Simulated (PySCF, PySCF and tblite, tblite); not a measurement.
# C6H13+: a path driven as a shift of bonds, and NMR exchange

Aim: the barrier and rate of a shift of bonds in C6H13+ (`C[C+](C)C(C)C`), and what it does to NMR lines.

Computed with tblite 0.8.0 (tight binding) and PySCF 2.14.0 (DFT, with response routines of our own); each step states its level. Atoms count from 0 throughout.

## (1) The starting structure

19 atoms, charge 1, multiplicity 1; geometry from: force field or distance geometry start.

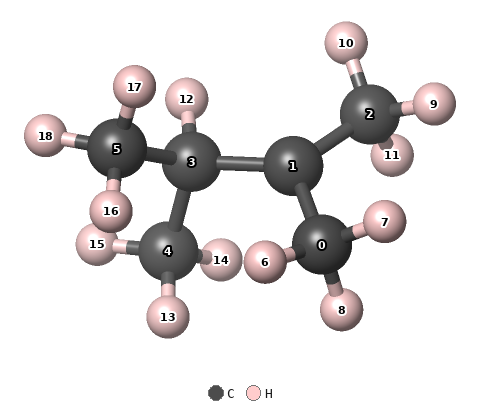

The starting geometry (carbon dark grey, hydrogen pink), atoms numbered.

## (2) GFN2-xTB relaxation, start minimum

What the job is given:

```
{"job": {"xc": "GFN2-xTB", "basis": "xTB", "kind": "relax"}, "charge": 1, "multiplicity": 1}
C     -1.250900    -0.755400    -1.049900
C     -0.703300     0.333300    -0.190100
C     -1.655500     1.170300     0.592400
C      0.738100     0.290000     0.275600
C      1.006300    -0.943600     1.167300
C      1.718400     0.338000    -0.887600
H     -0.529600    -1.096300    -1.789200
H     -2.124900    -0.384500    -1.598300
H     -1.565100    -1.610200    -0.439000
H     -2.571900     1.368100     0.006700
H     -1.224700     2.140700     0.838300
H     -1.959100     0.668100     1.518000
H      0.922100     1.174700     0.907600
H      0.896500    -1.876000     0.595100
H      0.317200    -0.965500     2.014800
H      2.025700    -0.914300     1.568300
H      1.689000    -0.565700    -1.493200
H      1.513000     1.190000    -1.534800
H      2.748800     0.447700    -0.509300
```

On the command line:

```
OMP_NUM_THREADS=1 python ens_run.py task.json out
```

The driver reads the study from task.json and runs its stages one after another.

Standard output:

```text
step      E/eV     max force
  0    -517.04601    2.525
  1    -517.20487    1.465
  2    -517.27918    0.477
  3    -517.30093    0.304
  4    -517.31145    0.262
  5    -517.31831    0.242
  6    -517.32655    0.279
  7    -517.33094    0.231
  8    -517.33296    0.096
  9    -517.33412    0.086
 10    -517.33523    0.110
 11    -517.33621    0.132
 12    -517.33704    0.093
 13    -517.33775    0.063
 14    -517.33850    0.068
 15    -517.33937    0.111
 16    -517.34025    0.105
 17    -517.34097    0.056
 18    -517.34154    0.050
 19    -517.34200    0.058
 20    -517.34238    0.061
 21    -517.34266    0.038
 22    -517.34291    0.045
 23    -517.34325    0.057
 24    -517.34381    0.073
 25    -517.34455    0.079
 26    -517.34527    0.055
 27    -517.34579    0.060
 28    -517.34620    0.057
 29    -517.34672    0.059
 30    -517.34744    0.076
 31    -517.34832    0.077
 32    -517.34935    0.086
 33    -517.35081    0.105
 34    -517.35296    0.121
 35    -517.35590    0.159
 36    -517.35952    0.173
 37    -517.36357    0.156
 38    -517.36748    0.164
 39    -517.36238    0.539
 40    -517.37170    0.204
 41    -517.37421    0.099
 42    -517.37645    0.089
 43    -517.37878    0.275
 44    -517.38241    0.080
 45    -517.38374    0.087
 46    -517.38624    0.105
 47    -517.38725    0.086
 48    -517.38849    0.091
 49    -517.38987    0.080
 50    -517.39141    0.085
 51    -517.39248    0.066
 52    -517.39305    0.040
 53    -517.39328    0.036
 54    -517.39345    0.038
 55    -517.39371    0.041
 56    -517.39410    0.043
 57    -517.39456    0.053
 58    -517.39501    0.069
 59    -517.39553    0.067
 60    -517.39621    0.056
 61    -517.39691    0.057
 62    -517.39758    0.064
 63    -517.39812    0.072
 64    -517.39876    0.064
 65    -517.39951    0.076
 66    -517.40027    0.069
 67    -517.40084    0.053
 68    -517.40152    0.068
 69    -517.40221    0.066
 70    -517.40289    0.055
 71    -517.40351    0.052
 72    -517.40421    0.059
 73    -517.40500    0.063
 74    -517.40577    0.059
 75    -517.40632    0.047
 76    -517.40673    0.044
 77    -517.40708    0.048
 78    -517.40745    0.054
 79    -517.40779    0.043
 80    -517.40810    0.039
 81    -517.40837    0.041
 82    -517.40878    0.046
 83    -517.40915    0.045
 84    -517.40946    0.039
 85    -517.40970    0.040
 86    -517.40992    0.042
 87    -517.41015    0.037
 88    -517.41042    0.029
 89    -517.41071    0.038
 90    -517.41098    0.035
 91    -517.41119    0.035
 92    -517.41134    0.036
 93    -517.41146    0.029
 94    -517.41160    0.029
 95    -517.41173    0.033
 96    -517.41192    0.033
 97    -517.41223    0.037
 98    -517.41257    0.043
 99    -517.41307    0.053
100    -517.41364    0.062
101    -517.41423    0.069
102    -517.41478    0.086
103    -517.41528    0.073
104    -517.41594    0.095
105    -517.41684    0.089
106    -517.41819    0.108
107    -517.41879    0.096
108    -517.42005    0.056
109    -517.42032    0.105
110    -517.42093    0.045
111    -517.42108    0.034
112    -517.42141    0.036
113    -517.42180    0.044
114    -517.42224    0.056
115    -517.42283    0.070
116    -517.42356    0.069
117    -517.42445    0.060
118    -517.42541    0.088
119    -517.42593    0.124
120    -517.42736    0.179
121    -517.42968    0.154
122    -517.43496    0.118
123    -517.43847    0.202
124    -517.44271    0.147
125    -517.42979    0.668
126    -517.44747    0.109
127    -517.44940    0.104
128    -517.45108    0.357
129    -517.45464    0.066
130    -517.45566    0.069
131    -517.45710    0.127
132    -517.45764    0.064
133    -517.45819    0.035
134    -517.45863    0.036
135    -517.45902    0.048
136    -517.45936    0.049
137    -517.45968    0.053
138    -517.45990    0.040
139    -517.46007    0.031
140    -517.46028    0.032
141    -517.46052    0.030
142    -517.46076    0.030
143    -517.46096    0.027
144    -517.46115    0.027
145    -517.46135    0.027
146    -517.46154    0.030
147    -517.46171    0.034
148    -517.46183    0.025
149    -517.46193    0.020
150    -517.46199    0.018
151    -517.46206    0.018
152    -517.46212    0.018
153    -517.46219    0.017
154    -517.46226    0.019
155    -517.46234    0.021
156    -517.46242    0.021
157    -517.46251    0.022
158    -517.46262    0.023
159    -517.46276    0.032
160    -517.46292    0.039
161    -517.46306    0.032
162    -517.46318    0.019
163    -517.46328    0.017
164    -517.46337    0.017
165    -517.46344    0.018
166    -517.46348    0.013
167    -517.46350    0.009
168    -517.46351    0.007
169    -517.46352    0.006
170    -517.46353    0.006
171    -517.46354    0.005
172    -517.46354    0.005
173    -517.46355    0.005
174    -517.46355    0.004
175    -517.46355    0.004
176    -517.46355    0.003
```

Gain 0.418 eV; displacement 0.78 Å root mean square.

## (3) Relaxed scan, to the middle

What the job is given:

```
{"job": {"xc": "GFN2-xTB", "basis": "xTB", "coordinate": [["d", [12, 3], 1], ["d", [12, 1], -1]], "kind": "drive"}, "charge": 1, "multiplicity": 1}
C     -1.158879    -0.374882    -1.294586
C     -0.699682     0.256160    -0.073863
C     -1.675487     0.778275     0.865944
C      0.724465     0.340505     0.230027
C      0.947507    -0.799267     1.274367
C      1.681487     0.169023    -0.940144
H     -0.653029    -1.331179    -1.454866
H     -0.828197     0.229035    -2.148392
H     -2.236967    -0.503225    -1.341410
H     -2.433739     0.027327     1.105526
H     -2.244467     1.569941     0.363768
H     -1.240798     1.185855     1.774971
H      0.936897     1.276490     0.758920
H      0.727591    -1.768986     0.836681
H      0.343104    -0.662552     2.165354
H      1.995826    -0.777551     1.558803
H      1.617886    -0.823830    -1.377917
H      1.484959     0.906349    -1.715135
H      2.701718     0.311764    -0.595510
```

Standard output:

```text
point  coordinate     E/eV
  0     -0.860     -517.41811
  1     -0.694     -517.36594
  2     -0.536     -517.27255
  3     -0.362     -517.16996
  4     -0.184     -517.09045
  5     -0.001     -517.06095
```

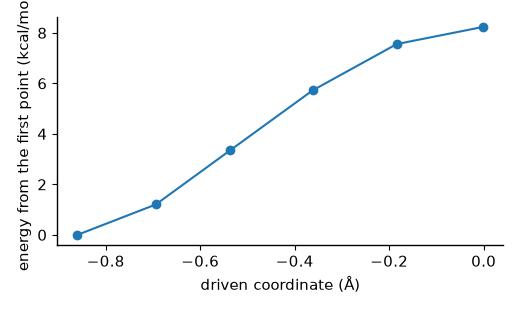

Energy along the scan.

## (4) Relaxed scan, from the middle, back

What the job is given:

```
{"job": {"xc": "GFN2-xTB", "basis": "xTB", "coordinate": [["d", [12, 3], 1], ["d", [12, 1], -1]], "kind": "drive"}, "charge": 1, "multiplicity": 1}
C     -1.149085     0.267562    -1.529766
C     -0.663955     0.267017    -0.113362
C     -1.731345     0.331227     0.925444
C      0.694412    -0.050606     0.173818
C      1.185568    -0.397719     1.537378
C      1.645793    -0.353900    -0.937408
H     -1.039880    -0.735409    -1.944202
H     -0.588747     0.941790    -2.173746
H     -2.198766     0.541641    -1.582008
H     -2.242432    -0.632408     0.941080
H     -2.476040     1.081486     0.666289
H     -1.365491     0.531152     1.927543
H      0.249419     1.174353     0.106208
H      1.244593    -1.485755     1.598285
H      0.543386    -0.056790     2.341998
H      2.190562    -0.015724     1.702925
H      1.483992    -1.384489    -1.257702
H      1.507290     0.276682    -1.810443
H      2.677200    -0.270658    -0.605977
```

Standard output:

```text
point  coordinate     E/eV
  0     -0.138     -517.07742
  1     -0.274     -517.12608
  2     -0.407     -517.19572
  3     -0.535     -517.27472
  4     -0.654     -517.34583
  5     -0.773     -517.41023
  6     -0.880     -517.43352
  7     -0.987     -517.42502
```

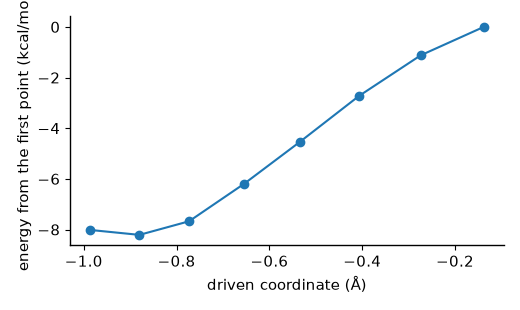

Energy along the scan.

## (5) Relaxed scan, from the middle, on

job is that of step 4.

Standard output:

```text
point  coordinate     E/eV
  0      0.135     -517.07312
  1      0.270     -517.11586
  2      0.403     -517.18078
  3      0.534     -517.27641
  4      0.654     -517.34931
  5      0.772     -517.41098
  6      0.880     -517.43405
  7      0.987     -517.42352
```

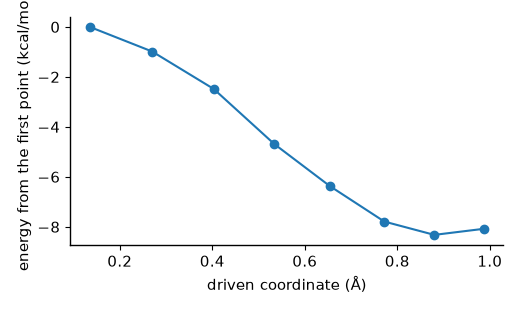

Energy along the scan.

## (6) Nudged elastic band, leg 1

What the job is given:

```
{"job": {"xc": "GFN2-xTB", "basis": "xTB", "kind": "neb"}, "charge": 1, "multiplicity": 1}
C     -1.168359    -0.374178    -1.288120
C     -0.702817     0.259026    -0.070904
C     -1.673325     0.788020     0.870352
C      0.722753     0.341019     0.226869
C      0.949204    -0.803044     1.265937
C      1.673622     0.172595    -0.948877
H     -0.663199    -1.330500    -1.449991
H     -0.842552     0.228931    -2.144409
H     -2.246613    -0.503085    -1.329195
H     -2.443143     0.047667     1.104462
H     -2.228242     1.591131     0.370446
H     -1.234898     1.186408     1.781660
H      0.938588     1.274937     0.757984
H      0.734702    -1.771350     0.822462
H      0.342585    -0.674561     2.156780
H      1.996976    -0.777723     1.552290
H      1.606278    -0.818194    -1.390672
H      1.474011     0.913674    -1.719490
H      2.695851     0.312351    -0.609105
```

Standard output:

```text
image   E - E0 / eV
  0       0.0000
  1       0.0145
  2       0.0306
  3       0.4304
  4       0.0654
  5       0.0176
  6      -0.0000
```

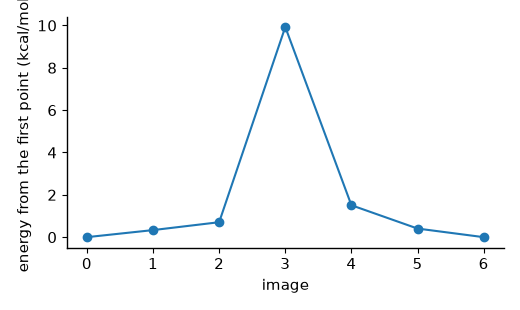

Energy along the band.

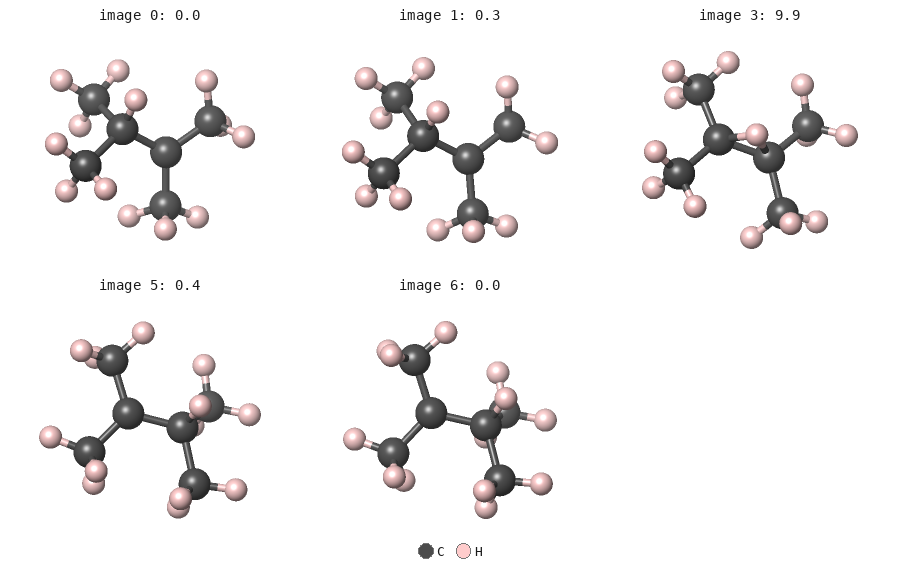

Images along the band, with energies in kcal/mol.

## (7) Saddle search, leg 1

What the job is given:

```
{"job": {"xc": "GFN2-xTB", "basis": "xTB", "kind": "saddle"}, "charge": 1, "multiplicity": 1}
C     -1.173494     0.254588    -1.537900
C     -0.660495     0.263371    -0.130633
C     -1.705549     0.422278     0.921405
C      0.686014    -0.094622     0.163562
C      1.140850    -0.489849     1.529161
C      1.683521    -0.358656    -0.919527
H     -0.798489    -0.610961    -2.079518
H     -0.890688     1.143954    -2.097166
H     -2.258949     0.209335    -1.533336
H     -2.254872    -0.515407     1.007354
H     -2.422236     1.189054     0.632633
H     -1.311420     0.670803     1.901639
H      0.292717     1.137844     0.084763
H      1.161766    -1.580707     1.558585
H      0.490165    -0.155535     2.329832
H      2.154225    -0.147426     1.725856
H      1.779399    -1.433904    -1.072105
H      1.422496     0.095583    -1.870029
H      2.665040     0.000255    -0.614576
```

Standard output:

```text
step      E/eV     max force
  0    -517.03311   0.0587
  1    -517.04355   0.1058
  2    -517.03834   0.0448
  3    -517.04405   0.0419
  4    -517.04950   0.1537
  5    -517.04636   0.0439
  6    -517.04848   0.0285
  7    -517.05113   0.0532
  8    -517.05352   0.0708
  9    -517.05546   0.1230
 10    -517.05799   0.0643
 11    -517.06060   0.0716
 12    -517.06192   0.1568
 13    -517.06163   0.0400
 14    -517.06262   0.0488
 15    -517.06355   0.0495
 16    -517.06465   0.0552
 17    -517.06542   0.0696
 18    -517.06578   0.0401
 19    -517.06486   0.1755
 20    -517.06593   0.0348
 21    -517.06622   0.0118
 22    -517.06627   0.0216
 23    -517.06629   0.0103
 24    -517.06624   0.0266
 25    -517.06630   0.0022
lowest wavenumbers (cm-1): -623.9 74.9 88.1 115.4 124.1 155.7
```

Point group Cs; 1 imaginary mode, 624i cm⁻¹, carried by H12, C1, C3. Steps downhill from it reached both ends.

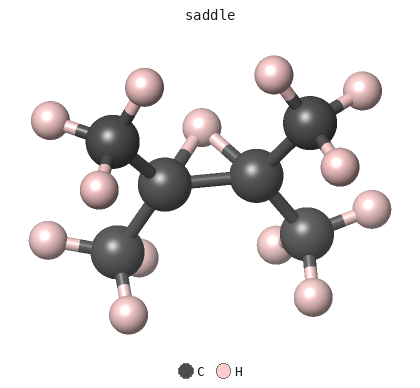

The saddle point.

## (8) DFT refinement, start: PBE0-D3(BJ)/def2-SVP

What the job is given:

```
{"job": {"xc": "PBE0", "basis": "def2-SVP", "kind": "refine"}, "charge": 1, "multiplicity": 1}
C     -1.158879    -0.374882    -1.294586
C     -0.699682     0.256160    -0.073863
C     -1.675487     0.778275     0.865944
C      0.724465     0.340505     0.230027
C      0.947507    -0.799267     1.274367
C      1.681487     0.169023    -0.940144
H     -0.653029    -1.331179    -1.454866
H     -0.828197     0.229035    -2.148392
H     -2.236967    -0.503225    -1.341410
H     -2.433739     0.027327     1.105526
H     -2.244467     1.569941     0.363768
H     -1.240798     1.185855     1.774971
H      0.936897     1.276490     0.758920
H      0.727591    -1.768986     0.836681
H      0.343104    -0.662552     2.165354
H      1.995826    -0.777551     1.558803
H      1.617886    -0.823830    -1.377917
H      1.484959     0.906349    -1.715135
H      2.701718     0.311764    -0.595510
```

Standard output:

```text
step      E/eV     max force
  0     -6414.47645   0.6518
  1     -6414.52920   0.1153
  2     -6414.53239   0.1318
  3     -6414.53140   0.1357
  4     -6414.53276   0.1090
  5     -6414.53295   0.1128
  6     -6414.53349   0.0209
  7     -6414.53364   0.0244
  8     -6414.53375   0.0234
  9     -6414.53385   0.0114
```

It took 2.4 min on 1 thread of Arm Neoverse V2, shared host; peak memory 0.61 GiB.

Gain 0.057 eV; displacement 0.11 Å root mean square.

DFT refinement, saddle of leg 1: PBE0-D3(BJ)/def2-SVP:

What the job is given:

```
{"job": {"xc": "PBE0", "basis": "def2-SVP", "kind": "refine"}, "charge": 1, "multiplicity": 1}
C     -1.153759     0.269719    -1.530719
C     -0.665534     0.248625    -0.117464
C     -1.741794     0.279532     0.914363
C      0.696722    -0.049445     0.175066
C      1.195329    -0.363136     1.545087
C      1.664359    -0.346672    -0.925471
H     -1.263226    -0.759567    -1.875766
H     -0.473234     0.765156    -2.217463
H     -2.126675     0.748268    -1.602141
H     -2.288789    -0.662471     0.855403
H     -2.455970     1.073506     0.704840
H     -1.381996     0.392863     1.931261
H      0.232855     1.167570     0.104572
H      1.293666    -1.446672     1.625260
H      0.543855    -0.027616     2.344756
H      2.187068     0.056828     1.701547
H      1.482720    -1.361510    -1.282568
H      1.564629     0.314760    -1.781403
H      2.689773    -0.299740    -0.569160
```

Standard output:

```text
step      E/eV     max force
  0     -6414.28565   0.8729
  1     -6414.35681   0.1182
  2     -6414.35925   0.1165
  3     -6414.35347   0.3682
  4     -6414.36102   0.0643
  5     -6414.36230   0.0776
  6     -6414.36300   0.1432
  7     -6414.36327   0.0157
  8     -6414.36395   0.0507
  9     -6414.36369   0.0180
 10     -6414.36401   0.0149
```

Run time: 2.5 min. Hardware: 1 thread of Arm Neoverse V2, shared host; peak memory 0.61 GiB.

The energy fell by 0.078 eV, and the atoms moved 0.12 Å (root mean square).

## (9) Shieldings, start: PBE0/pcSseg-1

What the job is given:

```
{"job": {"kind": "nmr", "xc": "PBE0", "basis": "pcSseg-1", "pop": false}, "charge": 1, "multiplicity": 1}
C     -1.170607    -0.477743    -1.236850
C     -0.694400     0.232197    -0.053722
C     -1.661463     0.841710     0.854282
C      0.733100     0.336605     0.228779
C      0.917521    -0.853104     1.241940
C      1.694359     0.229787    -0.942092
H     -0.558416    -1.367725    -1.454588
H     -0.962019     0.201792    -2.091706
H     -2.241459    -0.712740    -1.224089
H     -2.507338     0.168488     1.067928
H     -2.114223     1.674799     0.273879
H     -1.223119     1.259339     1.768643
H      0.909907     1.255090     0.814216
H      0.731145    -1.823659     0.761420
H      0.289830    -0.759536     2.137868
H      1.971637    -0.817074     1.553872
H      1.636087    -0.745054    -1.447962
H      1.515897     1.022065    -1.683880
H      2.723757     0.344015    -0.575400
```

Standard output:

```text
coarse grid: 14576 points
cycle   1  E = -235.7677210444  dE =  6.293e-01  |g| = 4.228e-01  |ddm| = 3.556e+00
cycle   2  E = -235.7420033968  dE =  2.572e-02  |g| = 5.428e-01  |ddm| = 8.546e-01
cycle   3  E = -235.8119496032  dE = -6.995e-02  |g| = 6.193e-02  |ddm| = 4.393e-01
cycle   4  E = -235.8127736693  dE = -8.241e-04  |g| = 2.491e-02  |ddm| = 7.028e-02
cycle   5  E = -235.8129313476  dE = -1.577e-04  |g| = 3.706e-03  |ddm| = 2.279e-02
cycle   6  E = -235.8129342922  dE = -2.945e-06  |g| = 1.388e-03  |ddm| = 4.584e-03
final grid: 137088 points
cycle   7  E = -235.8497746755  dE = -5.720e-05  |g| = 7.613e-03  |ddm| = 3.954e-02
cycle   8  E = -235.8497732639  dE =  1.412e-06  |g| = 8.051e-03  |ddm| = 1.183e-02
cycle   9  E = -235.8497896706  dE = -1.641e-05  |g| = 5.192e-04  |ddm| = 6.142e-03
cycle  10  E = -235.8497897242  dE = -5.357e-08  |g| = 2.435e-04  |ddm| = 7.720e-04
cycle  11  E = -235.8497897388  dE = -1.464e-08  |g| = 4.084e-05  |ddm| = 2.251e-04
cycle  12  E = -235.8497897392  dE = -3.612e-10  |g| = 1.508e-05  |ddm| = 5.242e-05
converged SCF energy = -235.8497897392

GIAO shielding tensors (ppm)
atom      isotropic    diamagn.    paramagn.     s11        s22        s33       span
  0 C      141.811     251.535    -109.723    103.371    159.114    162.949     59.578
  1 C     -155.948     268.587    -424.535   -334.744   -285.815    152.716    487.459
  2 C      134.959     250.471    -115.512     99.444    141.379    164.055     64.611
  3 C      115.886     252.805    -136.919     79.824    126.420    141.413     61.589
  4 C      153.596     251.027     -97.431    120.849    154.716    185.223     64.374
  5 C      165.052     248.578     -83.527    153.515    156.585    185.055     31.540
  6 H       27.262      30.487      -3.225     23.417     28.206     30.162      6.745
  7 H       28.099      28.727      -0.629     23.323     27.593     33.380     10.057
  8 H       27.510      29.101      -1.591     23.925     27.201     31.406      7.481
  9 H       27.170      28.134      -0.964     24.177     26.103     31.231      7.054
 10 H       27.569      27.325       0.243     24.234     25.946     32.527      8.293
 11 H       27.474      30.144      -2.670     24.156     27.753     30.514      6.358
 12 H       27.180      33.693      -6.513     23.156     27.297     31.087      7.931
 13 H       30.280      31.282      -1.002     26.361     28.776     35.703      9.342
 14 H       29.713      30.881      -1.167     25.026     28.190     35.924     10.898
 15 H       28.366      29.324      -0.958     24.610     26.005     34.482      9.872
 16 H       29.646      30.703      -1.057     26.261     28.370     34.306      8.046
 17 H       29.791      30.042      -0.251     25.679     26.748     36.946     11.267
 18 H       29.233      28.644       0.589     24.716     27.070     35.911     11.195
```

Wall time 18 s (1 thread of Arm Neoverse V2, shared host); peak memory 0.79 GiB.

Key values: HOMO -14.51 eV, LUMO -8.05 eV.

(Part 1 of 2 ends here.)
